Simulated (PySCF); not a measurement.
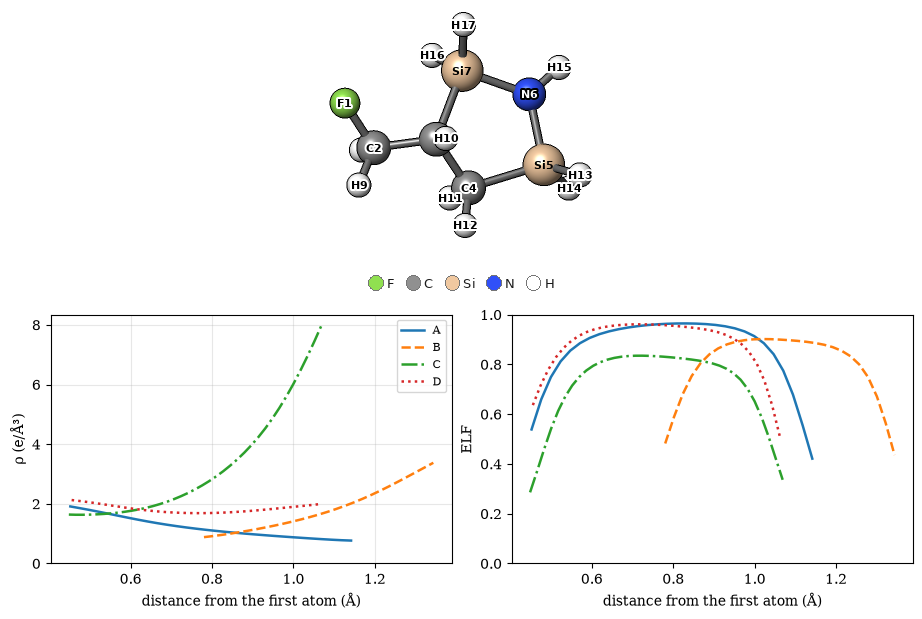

The picture shows: C$_{3}$H$_{10}$FNSi$_{2}$ (SMILES FC[C@H]1C[SiH2]N[SiH2]1). Total electron density and electron localisation function along straight lines between neighbouring atoms. The curves leave out the atomic cores. The structure is drawn too.

Geometry: GFN2-xTB.

Method: PySCF, PBE0/pcSseg-1, SCF density, gas phase, non-relativistic.

```yaml
atoms:
  - { symbol: F, position_ang: [2.7245, 1.2424, -0.5672] }
  - { symbol: C, position_ang: [2.1250, 0.0205, -0.3461] }
  - { symbol: C, position_ang: [0.6225, 0.1219, -0.5279] }
  - { symbol: C, position_ang: [-0.0535, -1.2234, -0.2480] }
  - { symbol: Si, position_ang: [-1.9075, -0.9175, 0.0495] }
  - { symbol: N, position_ang: [-1.7336, 0.6899, 0.6751] }
  - { symbol: Si, position_ang: [-0.1852, 1.4635, 0.5670] }
  - { symbol: H, position_ang: [2.3850, -0.2686, 0.6779] }
  - { symbol: H, position_ang: [2.5866, -0.6809, -1.0520] }
  - { symbol: H, position_ang: [0.4378, 0.3870, -1.5738] }
  - { symbol: H, position_ang: [0.3838, -1.6565, 0.6541] }
  - { symbol: H, position_ang: [0.1427, -1.9296, -1.0559] }
  - { symbol: H, position_ang: [-2.6975, -0.9351, -1.1879] }
  - { symbol: H, position_ang: [-2.4911, -1.8090, 1.0554] }
  - { symbol: H, position_ang: [-2.5139, 1.1721, 1.0839] }
  - { symbol: H, position_ang: [0.4527, 1.5734, 1.8833] }
  - { symbol: H, position_ang: [-0.2855, 2.7620, -0.0970] }
```

### Which curve belongs to which contact (C–C, C–F, C–Si and Si–N)? The first atom named is at distance zero.

Curve A: C–Si (1.90 Å): ρ is about 0.93 e/Å³ halfway; the ELF peaks at about 0.95 between the atoms; a shared electron pair. Curve B: Si–N (1.73 Å): ρ is about 1 e/Å³ halfway; the ELF peaks at about 0.90 between the atoms, as expected for a polar covalent bond. Curve C: C–F (1.38 Å): ρ at the midpoint is about 2.1 e/Å³, with its minimum of 1.6 e/Å³ about 0.5 Å from C; the ELF peaks at about 0.85 between the atoms, as expected for a shared but strongly polarised pair. Curve D: C–C (1.52 Å): ρ at the midpoint is about 1.7 e/Å³; the ELF peaks at about 0.95 between the atoms: a covalent bond.

Run time: the PBE0/pcSseg-1 NMR shielding run behind this (17 atoms in its input) took 32 s (wall time) on one thread of AMD EPYC 7B13, with a peak memory of 0.99 GiB. The host was shared with other jobs, which can slow a run.
